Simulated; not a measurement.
# C₄H₁₀GaN: what the fields show

```json
{"atom": "C", "x (Å)": "2.1314", "y (Å)": "1.3040", "z (Å)": "-0.2776"}
{"atom": "C", "x (Å)": "0.9211", "y (Å)": "0.4988", "z (Å)": "-0.2156"}
{"atom": "C", "x (Å)": "-0.0951", "y (Å)": "-0.1900", "z (Å)": "-0.1771"}
{"atom": "C", "x (Å)": "-3.2031", "y (Å)": "-0.6667", "z (Å)": "-1.2897"}
{"atom": "Ga", "x (Å)": "-1.7172", "y (Å)": "-1.2616", "z (Å)": "-0.1273"}
{"atom": "N", "x (Å)": "-2.3666", "y (Å)": "-0.5127", "z (Å)": "1.7788"}
{"atom": "H", "x (Å)": "2.8606", "y (Å)": "1.0030", "z (Å)": "0.4933"}
{"atom": "H", "x (Å)": "1.9160", "y (Å)": "2.3759", "z (Å)": "-0.1317"}
{"atom": "H", "x (Å)": "2.6270", "y (Å)": "1.1996", "z (Å)": "-1.2573"}
{"atom": "H", "x (Å)": "-1.5399", "y (Å)": "-2.7828", "z (Å)": "0.2361"}
{"atom": "H", "x (Å)": "-3.0020", "y (Å)": "-0.9475", "z (Å)": "-2.3368"}
{"atom": "H", "x (Å)": "-4.1646", "y (Å)": "-1.1302", "z (Å)": "-1.0121"}
{"atom": "H", "x (Å)": "-3.3262", "y (Å)": "0.4291", "z (Å)": "-1.2698"}
{"atom": "H", "x (Å)": "-3.2366", "y (Å)": "-0.9174", "z (Å)": "2.1287"}
{"atom": "H", "x (Å)": "-2.4893", "y (Å)": "0.5000", "z (Å)": "1.7221"}
{"atom": "H", "x (Å)": "-1.6366", "y (Å)": "-0.6874", "z (Å)": "2.4717"}
```

Geometry: r2SCAN-D4/def2-SVP.

Computed with isolated molecule in a Gaussian basis; Kohn-Sham density functional theory, functional PBE0.

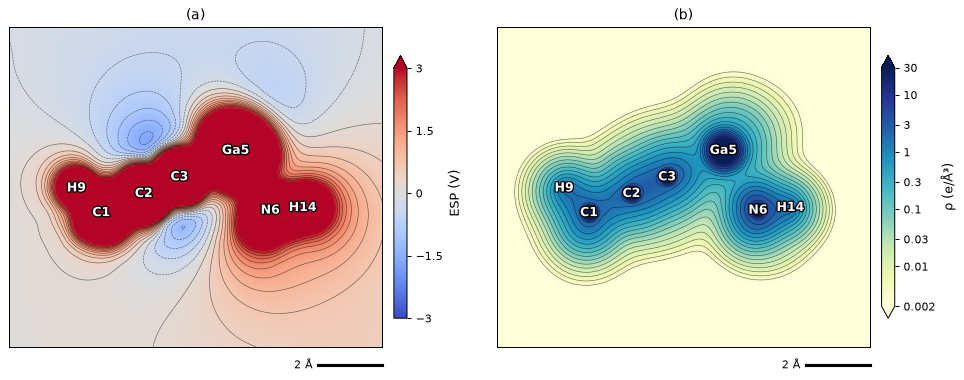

Figure 1. (a) electrostatic potential; (b) total electron density on the plane of atoms C3, Ga5 and N6.

> Interpret the plot.

- Atoms in the plane: C, Ga, N and H.
- C–C (1.23 Å): ρ at the midpoint is about 2.6 e/Å³.
- C–Ga (1.94 Å): the density is about 0.76 e/Å³ at the midpoint.
- Ga–N (2.15 Å): ρ at the midpoint is about 0.45 e/Å³.
- N–H (1.02 Å): ρ is about 2.8 e/Å³ halfway.
- C–H (1.10 Å): the density is about 1.9 e/Å³ at the midpoint.
- In this plane, outside the dense part of the molecule, the potential is most negative (−1.6 V) near C3.

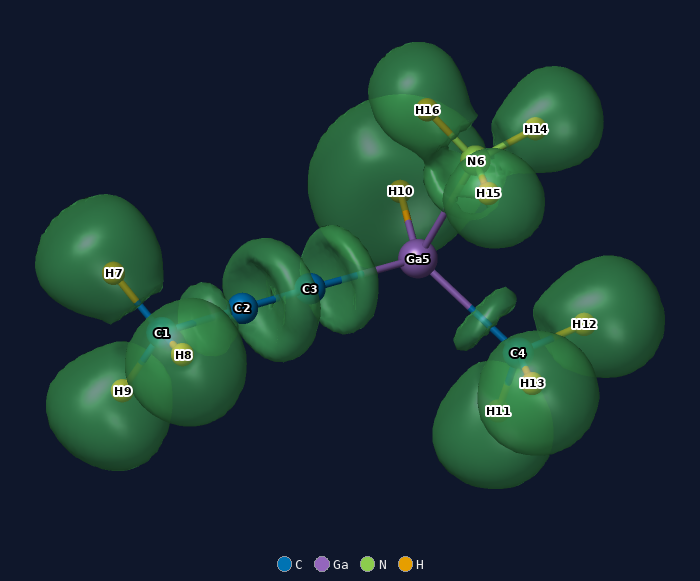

Figure 2. Isosurface of the electron localisation function at 0.8 (green), seen at a tilt. Core shells and regions of very low density are left out.

> Where are the electrons localised?

At this value the surface marks out two regions between bonded C–C atoms (shared pairs), seven regions around hydrogen nuclei, two lobes of the valence shell of C pointing towards Ga (polar bonds) and one joined region spread over several atoms (H, N), in which their bonds and any lone pairs are merged. Along the contacts the grid gives the following. C–C (1.23 Å): the ELF peaks at about 0.85 between the atoms; a multiple bond. C–Ga (1.94 Å): the ELF peaks at about 0.95 in the valence shell of C, 0.7 Å from its nucleus, and is about 0.50 at the midpoint.

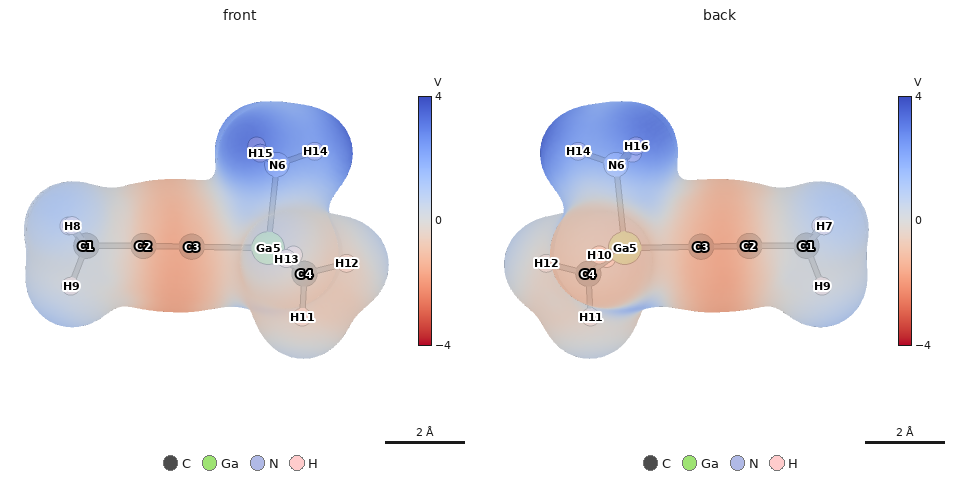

Figure 3. The electrostatic potential painted on the density surface at 0.004 e/bohr³, seen from the front and from behind; red is negative and blue positive.

> Where is the surface potential most negative and most positive?

The most negative region (about −1.6 V, or −37 kcal/mol for a unit charge) lies over C2 and C3, the most positive (about +3.2 V, or +74 kcal/mol for a unit charge) over H14 and H15.

> What dipole moment does the calculation give?

Its dipole moment is 4.60 D.

The run behind this (16 atoms in its input) needed 6.9 s of wall time on 4 threads of Arm Neoverse V1. Launch command: `dft run input.yaml --threads 4 --pin off --max-ram 7830MiB --events-out events.jsonl --progress --plain --runs-dir runs`. The host was shared, so the time is rough. The program was a development build.
